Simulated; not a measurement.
**Single-point calculation, with input and output: HfH2**

The run: single-point calculation of HfH2 (I4/mmm, 3 atoms in the cell). Method and program: DFT PBE, spin-orbit coupling, plane waves, PAW.

The run did not end well. It belongs to a series of runs on one base structure; here: states of the whole zone by energy, transport at constant relaxation time.

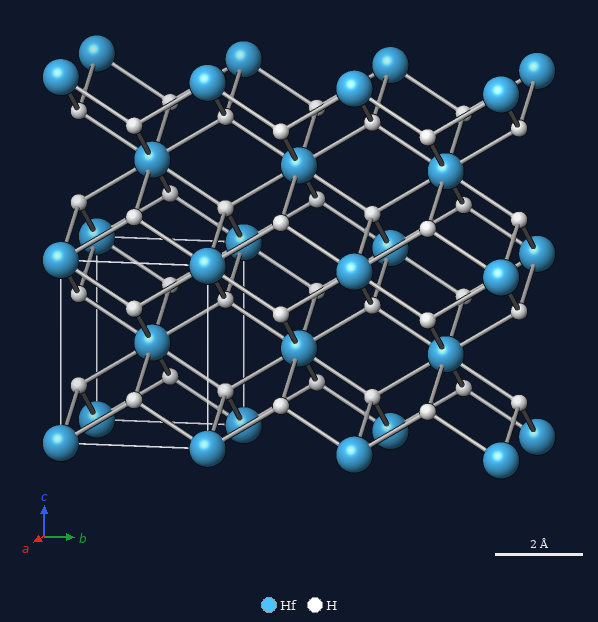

The structure as given in the input (ball-and-stick view of the cell 2 times as large as that of the calculation, set on its symmetry axes, repeated 1 × 3 × 2, seen slightly off an axis).

Input:
```yaml
crystal:
  lattice:
    - [-1.7516873138, 1.7516873138, 2.1490212654]
    - [1.7516873138, -1.7516873138, 2.1490212654]
    - [1.7516873138, 1.7516873138, -2.1490212654]
  atoms:
    - { symbol: Hf, position: [0.0, 0.0, 0.0] }
    - { symbol: H, position: [0.75, 0.25, 0.5] }
    - { symbol: H, position: [0.25, 0.75, 0.5] }
basis:
  ecutwfc: 420
  ecutrho_ratio: 4
kpoints:
  mp_grid: { grid: [10, 10, 10] }
hamiltonian:
  xc: pbe
scf:
  occupations: { method: gaussian, width: 0.05 }
output:
  forces: true
  stress: true
  eigenvalues: true
  populations: true
  states_by_energy: { minimum_broadening: 0.05 }
magnetization:
  noncollinear: true
  spin_orbit: true
```

Hardware: 4 threads of Intel Xeon @ 2.70GHz, 189 GiB of memory available, shared host.

Command:
```bash
dft run input.yaml --threads 4 --pin off --max-ram 9216MiB --backend cpu --events-out ev --progress --plain --runs-dir out
```

Log:
```
Engine: dft, x86_64-unknown-linux-gnu
Pseudopotentials: kind: paw_fr
Pseudopotential: Hf, paw_fr, valence charge 26, recommended cutoff 420 eV (normal), Hf.paw#standard-fr
Pseudopotential: H, paw_fr, valence charge 1, recommended cutoff 420 eV (normal), H.paw#standard-fr
Functional definition: PBE
  parameter kappa = 0.804
  parameter beta = 0.06672455060314922
  exchange = pbe_x(kappa = kappa, mu = beta*pi^2/3)
  correlation = pbe_c(beta = beta)
non-collinear run that drives no moment, with spin-orbit: no starting moment large enough to seed its density (crystal.atoms[].spin), no starting occupations that ask for one, no magnetisation constraint and no magnetic field, so the semilocal B_xc is pinned to zero
Crystal: 3 atoms, lattice volume = 26.376 Å³
Basis set: ecut = 420 eV, 527 PW (Γ), exchange–correlation on 48×48×48 points (8 copies of the dense FFT grid, shifted against one another)
Bands: 36, of which v1, the nominal top of the filled ones, is band 28 counted from 1 (27 counted from 0)
Symmetry: 16 space group operations + 16 with time reversal
Magnetic group: BNS 139.532 (UNI 1192), of the structure as read, at distance tolerance 3.0e-5 Å
k-points: 102 of 1000
Projection manifold: j_resolved (fully-relativistic pseudo-atomic orbitals)
Non-local potential: Hf, projectors of the file, l = 0: 3, l = 1: 4, l = 2: 4, l = 3: 6
Non-local potential: H, projectors of the file, l = 0: 2, l = 1: 2
PAW form: soft (Blöchl's): semilocal exchange-correlation on the pseudo side does not see the compensation charge
PAW one-centre angular grid: Hf, 590 points (default); XC on 64 Gauss nodes
PAW one-centre angular grid: H, 110 points (default); XC on 64 Gauss nodes
Initial density: superposition of atomic densities (chi_scale 0.1, normalization cell, long waves kept (reshape's long-wave potential 0.00 eV rms))
Initial wavefunctions: pseudopotential atomic-orbital guess
Functional: x = pbe(κ = 0.804, μ = 0.2195149727645171), c = pbe(β = 0.06672455060314922)
SCF iter   1: F=—  HF=-15773.976784 eV  |F-HF|=—  |Δ(HF+E_count)|=         —  Δρ=9.58e-2  dr2=2.04e0  dr2_m=0.00e0 (ungated)  ethr=3.10e-3  |M|=0.00e0 ∫|m|=0.00e0 μB  |m|>n=0.0e0 m-floor=0.0e0 τ_xc=0.0e0  β_m=0.30  ⟨swp⟩=5.8  Hψ=7658  notcnv=0  defer=6
preconditioner: auto → Kerker (q_TF=auto, 2.756 Å⁻¹)  [metal: Δε(μ)=0.023 eV  Ē_g=17.435 eV  σ=0.050 eV  W_gap=0.25  n_scr=12 (ndim 8)  ℏωp=36.9 eV  f_vac=0.000  D(μ)=0.80/eV (n_scr^D=8)]
spin=Noncollinear: Kerker preconditioning applied to the charge; magnetization (m_x, m_y, m_z) channels mix plain (no charge-response kernel on spin).
SCF iter   2: F=—  HF=-15773.606099 eV  |F-HF|=—  |Δ(HF+E_count)|=   3.71e-1  Δρ=6.82e-2  dr2=1.09e0  dr2_m=0.00e0 (ungated)  ethr=3.10e-3  |M|=0.00e0 ∫|m|=0.00e0 μB  |m|>n=0.0e0 m-floor=0.0e0 τ_xc=0.0e0  β_m=0.64  ⟨swp⟩=3.0  Hψ=3428  notcnv=0  defer=282
SCF iter   3: F=—  HF=-15773.207831 eV  |F-HF|=—  |Δ(HF+E_count)|=   3.98e-1  Δρ=1.40e-2  dr2=6.21e-2  dr2_m=0.00e0 (ungated)  ethr=3.10e-3  |M|=0.00e0 ∫|m|=0.00e0 μB  |m|>n=0.0e0 m-floor=0.0e0 τ_xc=0.0e0  β_m=0.53  ⟨swp⟩=3.0  Hψ=3706  notcnv=0  defer=280
SCF iter   4: F=—  HF=-15773.156091 eV  |F-HF|=—  |Δ(HF+E_count)|=   5.17e-2  Δρ=7.48e-3  dr2=5.90e-3  dr2_m=0.00e0 (ungated)  ethr=2.22e-4  |M|=0.00e0 ∫|m|=0.00e0 μB  |m|>n=0.0e0 m-floor=0.0e0 τ_xc=0.0e0  β_m=0.77  ⟨swp⟩=2.3  Hψ=3815  notcnv=0  defer=272
SCF iter   5: F=—  HF=-15773.165057 eV  |F-HF|=—  |Δ(HF+E_count)|=   8.97e-3  Δρ=1.81e-3  dr2=8.04e-4  dr2_m=0.00e0 (ungated)  ethr=2.11e-5  |M|=0.00e0 ∫|m|=0.00e0 μB  |m|>n=0.0e0 m-floor=0.0e0 τ_xc=0.0e0  β_m=0.83  ⟨swp⟩=2.0  Hψ=3459  notcnv=0  defer=272
SCF iter   6: F=—  HF=-15773.164973 eV  |F-HF|=—  |Δ(HF+E_count)|=   8.40e-5  Δρ=3.26e-4  dr2=2.32e-5  dr2_m=0.00e0 (ungated)  ethr=2.87e-6  |M|=0.00e0 ∫|m|=0.00e0 μB  |m|>n=0.0e0 m-floor=0.0e0 τ_xc=0.0e0  β_m=0.92  ⟨swp⟩=2.0  Hψ=2722  notcnv=0  defer=272
SCF iter   7: F=—  HF=-15773.164990 eV  |F-HF|=—  |Δ(HF+E_count)|=   1.73e-5  Δρ=1.17e-4  dr2=2.78e-6  dr2_m=0.00e0 (ungated)  ethr=8.29e-8  |M|=0.00e0 ∫|m|=0.00e0 μB  |m|>n=0.0e0 m-floor=0.0e0 τ_xc=0.0e0  β_m=0.96  ⟨swp⟩=2.0  Hψ=3172  notcnv=0  defer=272
SCF iter   8: F=—  HF=-15773.164991 eV  |F-HF|=—  |Δ(HF+E_count)|=   3.01e-7  Δρ=2.35e-5  dr2=1.57e-7  dr2_m=0.00e0 (ungated)  ethr=9.95e-9  |M|=0.00e0 ∫|m|=0.00e0 μB  |m|>n=0.0e0 m-floor=0.0e0 τ_xc=0.0e0  β_m=0.98  ⟨swp⟩=2.9  Hψ=2797  notcnv=0  defer=272
SCF iter   9: F=-15773.164991 eV  HF=-15773.164991 eV  |F-HF|=1.61e-9  |Δ(HF+E_count)|=   7.93e-9  Δρ=4.54e-6  dr2=5.88e-9  dr2_m=0.00e0 (ungated)  ethr=3.57e-10  |M|=0.00e0 ∫|m|=0.00e0 μB  |m|>n=0.0e0 m-floor=0.0e0 τ_xc=0.0e0  ⟨swp⟩=9.8  Hψ=8068  notcnv=0
SCF 1 converged in 9 iterations: F = -15773.164991 eV  dr2 = 5.88e-9
  greatest PAW one-centre occupation: 0.998 electrons in one spin orbital (limit 2), on the Hf atom at site 0 (counted from 0), in its partial waves of l = 0
```

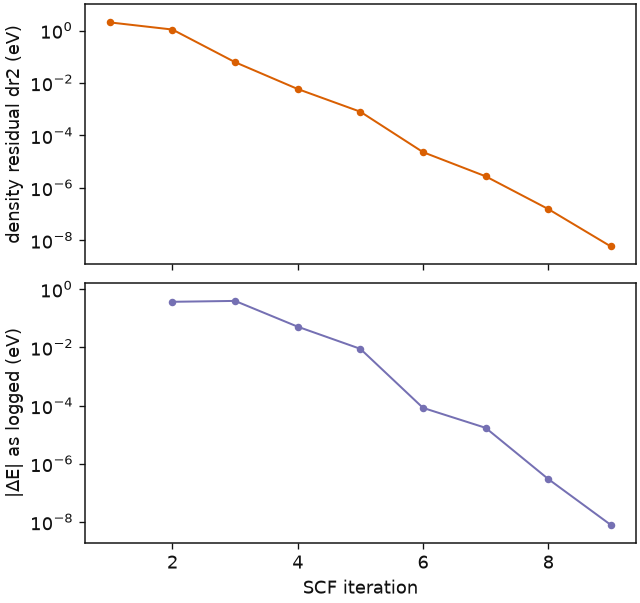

Convergence of the self-consistent field: density residual dr2 and size of the energy change against the SCF iteration. The run ended after 9 iterations.

```
NSCF: frozen V_eff on 8 k-points
```

Outcome:

| quantity | value |
| --- | --- |
| outcome | stopped at the time limit |
| space group (tolerance 0.01 Å) | I4/mmm (139) |
| wall time | 33 min (CPU time 2.1 h) |
| peak memory | 3.2 GiB |

The run was cut off by its time limit, so the output is incomplete.
